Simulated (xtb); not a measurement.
Geometry relaxation of C$_{2}$H$_{4}$AlClO (part 1 of 2)

- system: C$_{2}$H$_{4}$AlClO
- method: GFN2-xTB (xtb 6.7.1 later snapshot)

The geometry comes from this level: GFN2-xTB.

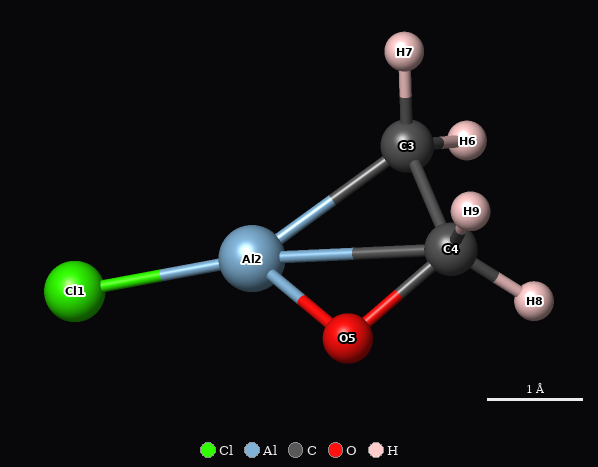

Figure 1. The structure as given in the input (ball-and-stick view, seen at a tilt; atoms are numbered from 1 in the order of the input). Sticks mark near contacts.

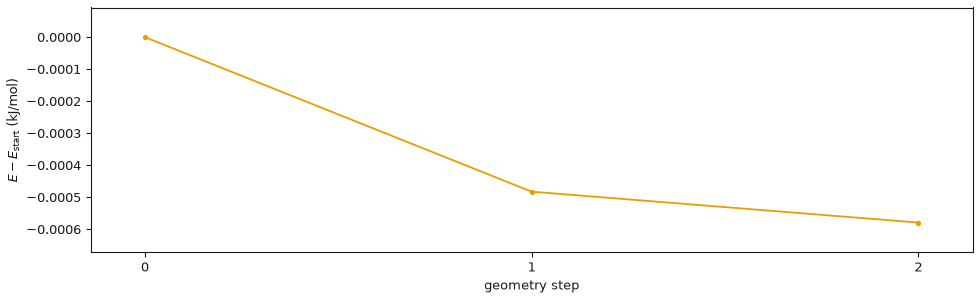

Figure 2. Progress of the relaxation, step by step (steps are counted from 0). No atom moves by more than 0.005 Å after the best rigid fit. Over 2 geometry steps the energy falls by next to nothing (0.0 kJ/mol).

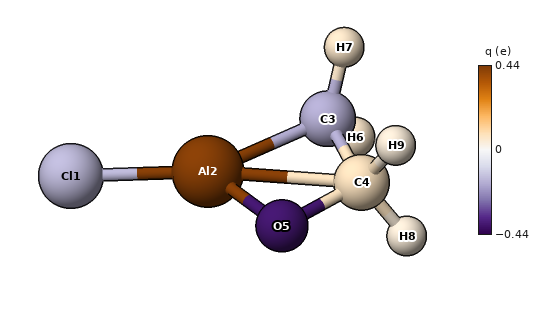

Figure 3. Mulliken charges, as the colour of each atom (ball-and-stick view, seen at a tilt; atoms are numbered from 1 in the order of the input). By element: Cl −0.15, Al +0.42, C −0.17 to +0.07, O −0.38 and H +0.04 to +0.06 e.

The input that produced these results follows, with the program's output.

**Input (struc.tmol)**
```
$coord
      1.063707938291     -2.526677212192     -5.920171797750  cl
      0.266848226058     -0.978991516124     -2.530229897306  al
      1.360376042596     -0.363753381729      1.072835315473  c
     -1.215282870747      0.996547071821      1.065011849317  c
     -2.247243410144      0.712313365416     -1.436569799941  o
      1.436343032806     -1.919470413827      2.419208487485  h
      2.930171534322      0.903024525914      1.486760925811  h
     -2.551942850478      0.162232987799      2.394471972513  h
     -1.042977642703      3.014774572922      1.448701841661  h
$end
```

Launch command:
```bash
xtb struc.tmol --gfn2 --opt vtight > xtb.out 2> xtb.err
```

**The program's output**
```
* xtb version 6.7.1
   ID    Z sym.   atoms
    1   17 cl     1
    2   13 al     2
    3    6 c      3, 4
    4    8 o      5
    5    1 h      6-9

           -------------------------------------------------
          |                Calculation Setup                |
           -------------------------------------------------

          program call               : xtb struc.tmol --gfn2 --opt vtight
          coordinate file            : struc.tmol
          omp threads                :                     1

           -------------------------------------------------
          |                 G F N 2 - x T B                 |
           -------------------------------------------------

      * Hamiltonian:
        H0-scaling (s, p, d)           1.850000    2.230000    2.230000
        zeta-weighting                 0.500000
      * Dispersion:
        s8                             2.700000
        a1                             0.520000
        a2                             5.000000
        s9                             5.000000
      * Repulsion:
        kExp                           1.500000    1.000000
        rExp                           1.000000
      * Coulomb:
        alpha                          2.000000
        third order                    shell-resolved
        anisotropic                    true
        a3                             3.000000
        a5                             4.000000
        cn-shift                       1.200000
        cn-exp                         4.000000
        max-rad                        5.000000

          ...................................................
          :                      SETUP                      :
          :.................................................:
          :  # basis functions                  36          :
          :  # atomic orbitals                  34          :
          :  # shells                           16          :
          :  # electrons                        28          :
          :  max. iterations                   250          :
          :  Hamiltonian                  GFN2-xTB          :
          :  restarted?                      false          :
          :  GBSA solvation                  false          :
          :  PC potential                    false          :
          :  electronic temp.          300.0000000     K    :
          :  accuracy                    1.0000000          :
          :  -> integral cutoff          0.2500000E+02      :
          :  -> integral neglect         0.1000000E-07      :
          :  -> SCF convergence          0.1000000E-05 Eh   :
          :  -> wf. convergence          0.1000000E-03 e    :
          :  Broyden damping             0.4000000          :
          :  net charge                          0          :
          :  unpaired electrons                  0          :
          ...................................................

 iter      E             dE          RMSdq      gap      omega  full diag
   1    -16.1503055 -0.161503E+02  0.125E+01    4.40       0.0  T
   2    -16.1999569 -0.496514E-01  0.674E+00    3.87       1.0  T
   3    -16.2041599 -0.420301E-02  0.125E+00    3.91       1.0  T
   4    -16.2060423 -0.188239E-02  0.623E-01    3.87       1.0  T
   5    -16.2062234 -0.181043E-03  0.320E-01    3.90       1.0  T
   6    -16.2062855 -0.620930E-04  0.142E-01    3.90       1.0  T
   7    -16.2062871 -0.160038E-05  0.625E-02    3.90       1.0  T
   8    -16.2062921 -0.507976E-05  0.422E-02    3.90       1.0  T
   9    -16.2062946 -0.249677E-05  0.243E-02    3.90       1.4  T
  10    -16.2062957 -0.100958E-05  0.147E-02    3.90       2.3  T
  11    -16.2062960 -0.325761E-06  0.147E-02    3.91       2.3  T
  12    -16.2062961 -0.140861E-06  0.672E-03    3.90       5.0  T
  13    -16.2062960  0.130488E-06  0.441E-03    3.91       7.6  T
  14    -16.2062961 -0.137888E-06  0.155E-03    3.91      21.4  T
  15    -16.2062961 -0.888720E-08  0.346E-04    3.90      96.3  T
  16    -16.2062961 -0.546372E-10  0.223E-04    3.90     149.3  T

   *** convergence criteria satisfied after 16 iterations ***

         #    Occupation            Energy/Eh            Energy/eV
      -------------------------------------------------------------
         1        2.0000           -1.0544992             -28.6944
       ...           ...                  ...                  ...
         8        2.0000           -0.4828681             -13.1395
         9        2.0000           -0.4738682             -12.8946
        10        2.0000           -0.4532448             -12.3334
        11        2.0000           -0.4527900             -12.3210
        12        2.0000           -0.4262785             -11.5996
        13        2.0000           -0.4194386             -11.4135
        14        2.0000           -0.3996949             -10.8763 (HOMO)
        15                         -0.2561891              -6.9713 (LUMO)
        16                         -0.1669574              -4.5431
        17                         -0.1206889              -3.2841
        18                         -0.0759928              -2.0679
        19                         -0.0745722              -2.0292
       ...                                ...                  ...
        34                          1.3632107              37.0949
      -------------------------------------------------------------
                  HL-Gap            0.1435058 Eh            3.9050 eV
             Fermi-level           -0.3279420 Eh           -8.9238 eV

 SCC (total)                   0 d,  0 h,  0 min,  0.005 sec
 SCC setup                      ...        0 min,  0.000 sec (  1.015%)
 Dispersion                     ...        0 min,  0.000 sec (  0.635%)
 classical contributions        ...        0 min,  0.000 sec (  0.109%)
 integral evaluation            ...        0 min,  0.001 sec ( 11.893%)
 iterations                     ...        0 min,  0.004 sec ( 65.544%)
 molecular gradient             ...        0 min,  0.001 sec ( 19.832%)
 printout                       ...        0 min,  0.000 sec (  0.807%)

         :::::::::::::::::::::::::::::::::::::::::::::::::::::
         ::                     SUMMARY                     ::
         :::::::::::::::::::::::::::::::::::::::::::::::::::::
         :: total energy             -16.087634655956 Eh    ::
         :: gradient norm              0.000440600827 Eh/a0 ::
         :: HOMO-LUMO gap              3.904992448792 eV    ::
         ::.................................................::
         :: SCC energy               -16.206291988672 Eh    ::
         :: -> isotropic ES            0.054440749217 Eh    ::
         :: -> anisotropic ES          0.002649762672 Eh    ::
         :: -> anisotropic XC         -0.000585234671 Eh    ::
         :: -> dispersion             -0.004804773081 Eh    ::
         :: repulsion energy           0.118657332716 Eh    ::
         :: add. restraining           0.000000000000 Eh    ::
         :: total charge              -0.000000000000 e     ::
         :::::::::::::::::::::::::::::::::::::::::::::::::::::

      -----------------------------------------------------------
     |                   =====================                   |
     |                        A N C O P T                        |
     |                   =====================                   |
     |               Approximate Normal Coordinate               |
     |                Rational Function Optimizer                |
      -----------------------------------------------------------

          ...................................................
          :                      SETUP                      :
          :.................................................:
          :   optimization level         verytight          :
          :   max. optcycles                   200          :
          :   ANC micro-cycles                  20          :
          :   degrees of freedom                21          :
          :.................................................:
          :   RF solver                   davidson          :
          :   write xtbopt.log                true          :
          :   linear?                        false          :
          :   energy convergence         0.1000000E-06 Eh   :
          :   grad. convergence          0.2000000E-03 Eh/α :
          :   maximum RF displ.          1.0000000          :
          :   Hlow (freq-cutoff)         0.1000000E-01      :
          :   Hmax (freq-cutoff)         5.0000000          :
          :   S6 in model hess.         20.0000000          :
          ...................................................

generating ANC from exact Hessian ...
Using Lindh-Hessian (1995)
 Shifting diagonal of input Hessian by    7.8327447802005838E-003
 Lowest  eigenvalues of input Hessian
    0.000000    0.000000    0.000000    0.000000    0.000000    0.000000
    0.010000    0.021803    0.027981    0.041056    0.049980    0.055718
    0.083553    0.098137    0.103257    0.140099    0.168851    0.177586
 Highest eigenvalues
    0.845800    1.036090    1.151405    1.242311    1.253816    1.276934

........................................................................
.............................. CYCLE    1 ..............................
........................................................................

 iter      E             dE          RMSdq      gap      omega  full diag
   1    -16.2062961 -0.162063E+02  0.132E-04    3.91       0.0  T
   2    -16.2062961 -0.155360E-10  0.515E-05    3.91     647.0  T
   3    -16.2062961 -0.721201E-11  0.518E-05    3.91     643.9  T
     SCC iter.                  ...        0 min,  0.001 sec
     gradient                   ...        0 min,  0.001 sec
 * total energy  :   -16.0876347 Eh     change       -0.3304663E-09 Eh
   gradient norm :     0.0004405 Eh/α   predicted     0.0000000E+00 (-100.00%)
   displ. norm   :     0.0033675 α      lambda       -0.3645334E-06
   maximum displ.:     0.0026807 α      in ANC's #1, #3, #12, ...

........................................................................
.............................. CYCLE    2 ..............................
........................................................................

 iter      E             dE          RMSdq      gap      omega  full diag
   1    -16.2063191 -0.162063E+02  0.110E-02    3.91       0.0  T
   2    -16.2063192 -0.453680E-07  0.713E-03    3.91       4.7  T
   3    -16.2063192  0.138095E-08  0.371E-03    3.91       9.0  T
   4    -16.2063192  0.171024E-08  0.187E-03    3.91      17.8  T
   5    -16.2063192 -0.669266E-08  0.519E-04    3.91      64.2  T
   6    -16.2063192 -0.720465E-09  0.285E-04    3.91     116.8  T
     SCC iter.                  ...        0 min,  0.001 sec
     gradient                   ...        0 min,  0.001 sec
 * total energy  :   -16.0876348 Eh     change       -0.1846585E-06 Eh
   gradient norm :     0.0001677 Eh/α   predicted    -0.1831110E-06 (  -0.84%)
   displ. norm   :     0.0026421 α      lambda       -0.1294000E-06
   maximum displ.:     0.0019393 α      in ANC's #1, #4, #3, ...

........................................................................
.............................. CYCLE    3 ..............................
........................................................................

 iter      E             dE          RMSdq      gap      omega  full diag
   1    -16.2063159 -0.162063E+02  0.965E-03    3.91       0.0  T
   2    -16.2063160 -0.806560E-07  0.406E-03    3.91       8.2  T
   3    -16.2063160 -0.671758E-09  0.221E-03    3.91      15.1  T
   4    -16.2063160  0.421278E-08  0.167E-03    3.91      20.0  T
   5    -16.2063160 -0.560255E-08  0.214E-04    3.91     155.9  T
   6    -16.2063160 -0.456808E-10  0.156E-04    3.91     213.9  T
     SCC iter.                  ...        0 min,  0.001 sec
     gradient                   ...        0 min,  0.001 sec
 * total energy  :   -16.0876348 Eh     change       -0.6354490E-08 Eh
   gradient norm :     0.0001373 Eh/α   predicted    -0.6392368E-07 ( 905.96%)
   displ. norm   :     0.0015945 α      lambda       -0.8860560E-07
   maximum displ.:     0.0012050 α      in ANC's #1, #3, #4, ...

   *** GEOMETRY OPTIMIZATION CONVERGED AFTER 3 ITERATIONS ***

------------------------------------------------------------------------
 total energy gain   :        -0.0000002 Eh       -0.0001 kcal/mol
 total RMSD          :         0.0008118 a0        0.0004 Å
 total power (kW/mol):        -0.0001675 (step)   -0.0519 (real)
------------------------------------------------------------------------
```

The xtb run behind this (9 atoms in its input) took 0.04 s on one thread of Arm Neoverse V2. The host was shared with other jobs.
